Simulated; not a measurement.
# C5H12S (3-Methyl-1-butanethiol): BLYP/6-31G(d) (spherical functions)

What is the electronic atomisation energy of C5H12S (3-Methyl-1-butanethiol) at BLYP/6-31G* (spherical functions)? 

The calculation is run with an electronic-structure code.

31 further runs of the same task are left out: 31 set aside as unsound or not needed. Runs told in other sessions of the task aren't counted.

### 1 The structure to begin with

C5H12S: 18 atoms, total charge 0, spin state singlet. As SMILES, `CC(C)CCS`. The coordinates come from a PBE0-D4/def2-TZVP relaxation. This is one conformer, not always the lowest.

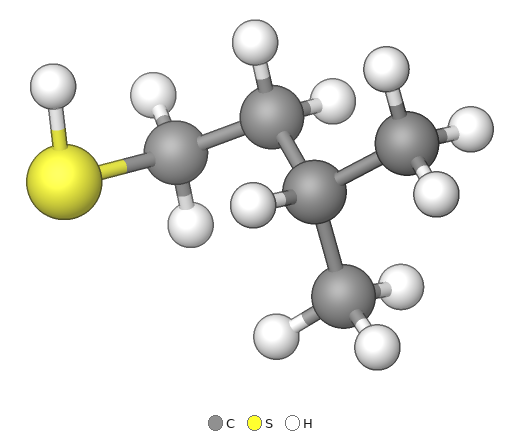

The structure, seen from a chosen angle (carbon grey, sulfur yellow, hydrogen white).

### 2 The energy at BLYP/6-31G(d) (spherical functions)

The input, job.yaml:

```yaml
crystal:
  periodic: [false, false, false]
  atoms:
    - {symbol: C, position_ang: [0.561390, -0.683430, 1.839870]}
    - {symbol: C, position_ang: [-0.177310, -0.098980, 0.645160]}
    - {symbol: C, position_ang: [-1.360740, -0.974080, 0.260000]}
    - {symbol: C, position_ang: [0.790510, 0.102070, -0.516320]}
    - {symbol: C, position_ang: [0.211800, 0.740710, -1.767020]}
    - {symbol: S, position_ang: [-0.522930, 2.381780, -1.526760]}
    - {symbol: H, position_ang: [-0.102530, -0.789750, 2.701290]}
    - {symbol: H, position_ang: [0.961460, -1.675480, 1.605660]}
    - {symbol: H, position_ang: [1.400210, -0.049490, 2.139550]}
    - {symbol: H, position_ang: [-0.563890, 0.886970, 0.927390]}
    - {symbol: H, position_ang: [-2.012760, -1.144440, 1.120120]}
    - {symbol: H, position_ang: [-1.971030, -0.519080, -0.523210]}
    - {symbol: H, position_ang: [-1.023260, -1.952410, -0.098940]}
    - {symbol: H, position_ang: [1.208140, -0.873100, -0.802800]}
    - {symbol: H, position_ang: [1.638410, 0.705870, -0.172380]}
    - {symbol: H, position_ang: [0.970930, 0.807300, -2.548080]}
    - {symbol: H, position_ang: [-0.604750, 0.140230, -2.174440]}
    - {symbol: H, position_ang: [0.596370, 2.995330, -1.109050]}
basis:
  gaussian: {orbitals: 6-31G_st_-spherical.json}
hamiltonian: {xc: {name: BLYP}}
accuracy: high
output: {orbitals: {seedname: orbitals}}
```

The basis set 6-31G* is read from a file made from the Basis Set Exchange's data (not shown).

Launch:

```bash
$ dft run job.yaml --threads 1 --pin off --max-ram 3480MiB --events-out events.jsonl --progress --plain --runs-dir runs
```

Standard output:

```text
Warning: RAYON_NUM_THREADS=1 ignored (pool sized by the plan → 1); use --threads N
Functional definition: BLYP
  name "BLYP"
  parameter beta = 0.0042
  parameter a = 0.04918
  parameter b = 0.132
  parameter c = 0.2533
  parameter d = 0.349
  exchange = b88_x(beta = beta)
  correlation = lyp_c(a = a, b = b, c = c, d = d)
2893 factors; integrals over basis functions are off by at most 4.0e-9 eV
mean field evaluation 1: about -16197.1215 eV, gradient 7.6e1 eV
mean field evaluation 2: about -16174.6816 eV, gradient 1.2e2 eV
mean field evaluation 4: about -16211.7481 eV, gradient 6.6e0 eV
mean field evaluation 8: about -16211.8394 eV, gradient 4.9e-1 eV
mean field evaluation 16: about -16211.8399 eV, gradient 4.5e-5 eV
mean field -16211.83993646 eV, -595.7741288850 hartree, gradient 7.7e-8 eV, S^2 0.000000; 0 other end points of the search recorded, 0 dependent functions left out
reference -16211.83999725 eV, -595.7741311191 hartree; 29, 29 occupied and 83, 83 virtual orbitals, 2893 factors
Total energy: -16211.83999725 eV, -595.7741311191 hartree
```

Wall time 15 s (1 thread of Arm Neoverse V1, shared host); peak memory 0.4 GiB.

### 3 The C atom at the same level

The input, in.yaml:

```yaml
crystal:
  periodic: [false, false, false]
  atoms:
    - {symbol: C, position_ang: [0.000000, 0.000000, 0.000000]}
basis:
  gaussian:
    orbitals: 6-31G_st_-spherical.json
magnetization:
  spin_polarized: true
  initial_magnetization: 2
hamiltonian:
  xc: {name: BLYP}
accuracy: high
```

The basis set 6-31G* is read from a file made from the Basis Set Exchange's data (not shown).

Launch:

```bash
$ dft run in.yaml --threads 1 --pin off --max-ram 3480MiB --events-out events.jsonl --progress --plain --runs-dir runs
```

Standard output, shortened:

```text
Warning: RAYON_NUM_THREADS=1 ignored (pool sized by the plan → 1); use --threads N
[... 9 set-up lines as earlier in the session ...]
96 factors; integrals over basis functions are off by at most 1.1e-9 eV
mean field evaluation 1: about -1029.2624 eV, gradient 4.8e0 eV
mean field evaluation 2: about -1029.3622 eV, gradient 2.5e0 eV
mean field evaluation 4: about -1029.4064 eV, gradient 2.1e-1 eV
mean field evaluation 8: about -1029.4065 eV, gradient 2.8e-5 eV
mean field evaluation 16: about -1029.4064 eV, gradient 5.1e-2 eV
mean field evaluation 32: about -1029.4065 eV, gradient 1.2e-5 eV
mean field -1029.40646192 eV, -37.8299897187 hartree, gradient 1.1e-8 eV, S^2 2.001644; 8 other end points of the search recorded, 0 dependent functions left out
reference -1029.40648613 eV, -37.8299906085 hartree; 4, 2 occupied and 10, 12 virtual orbitals, 96 factors
Total energy: -1029.40648613 eV, -37.8299906085 hartree
```

Wall time 0.89 s (1 thread of Arm Neoverse V1, shared host).

### 4 The H atom

The input, job.yaml:

```yaml
crystal:
  periodic: [false, false, false]
  atoms:
    - {symbol: H, position_ang: [0.000000, 0.000000, 0.000000]}
basis:
  gaussian: {orbitals: "6-31G*"}
magnetization: {spin_polarized: true, initial_magnetization: 1}
hamiltonian: {xc: {name: BLYP}}
accuracy: high
```

Launch:

```bash
$ dft run job.yaml --threads 1 --pin off --max-ram 3480MiB --events-out events.jsonl --progress --plain --runs-dir runs
```

Standard output, shortened:

```text
Warning: RAYON_NUM_THREADS=1 ignored (pool sized by the plan → 1); use --threads N
[... 9 set-up lines as earlier in the session ...]
3 factors; integrals over basis functions are off by at most 5.4e-10 eV
mean field evaluation 1: about -13.4819 eV, gradient 3.0e-1 eV
mean field evaluation 2: about -13.4827 eV, gradient 2.5e-2 eV
mean field evaluation 4: about -13.4818 eV, gradient 4.7e-6 eV
mean field evaluation 8: about -13.4818 eV, gradient 4.2e-8 eV
mean field -13.48175429 eV, -0.4954453319 hartree, gradient 4.2e-8 eV, S^2 0.750000; 0 other end points of the search recorded, 0 dependent functions left out
reference -13.48177882 eV, -0.4954462333 hartree; 1, 0 occupied and 1, 2 virtual orbitals, 3 factors
Total energy: -13.48177882 eV, -0.4954462333 hartree
```

Run time: 0.1 s. Hardware: 1 thread of Arm Neoverse V1, shared host.

### 5 The S atom at the same level

The input, in.yaml:

```yaml
crystal:
  periodic: [false, false, false]
  atoms:
    - symbol: S
      position_ang: [0.000000, 0.000000, 0.000000]
basis:
  gaussian: {orbitals: 6-31G_st_-spherical.json}
magnetization: {spin_polarized: true, initial_magnetization: 2}
hamiltonian: {xc: {name: BLYP}}
accuracy: high
```

The basis set 6-31G* is read from a file made from the Basis Set Exchange's data (not shown).

Run the same way, it converges to -398.08329 Eh (log not shown).

### 6 Results

At BLYP/6-31G* (spherical functions):

| quantity | value |
| --- | --- |
| molecule: total energy | -595.77413 Eh |
| molecule: HOMO energy | -5.13 eV |
| molecule: LUMO energy | 0.27 eV |
| molecule: HOMO–LUMO gap | 5.40 eV |
| C atom: total energy | -37.82999 Eh |
| C atom: ⟨S²⟩ | 2.002 |
| H atom: total energy | -0.49545 Eh |
| H atom: ⟨S²⟩ | 0.750 |
| S atom: total energy | -398.08329 Eh |
| S atom: ⟨S²⟩ | 2.002 |
| electronic atomisation energy | 70.628 eV |

What this shows: Taking the molecule apart into free atoms costs 70.63 eV (6815 kJ/mol), before zero-point energy and without spin-orbit coupling.
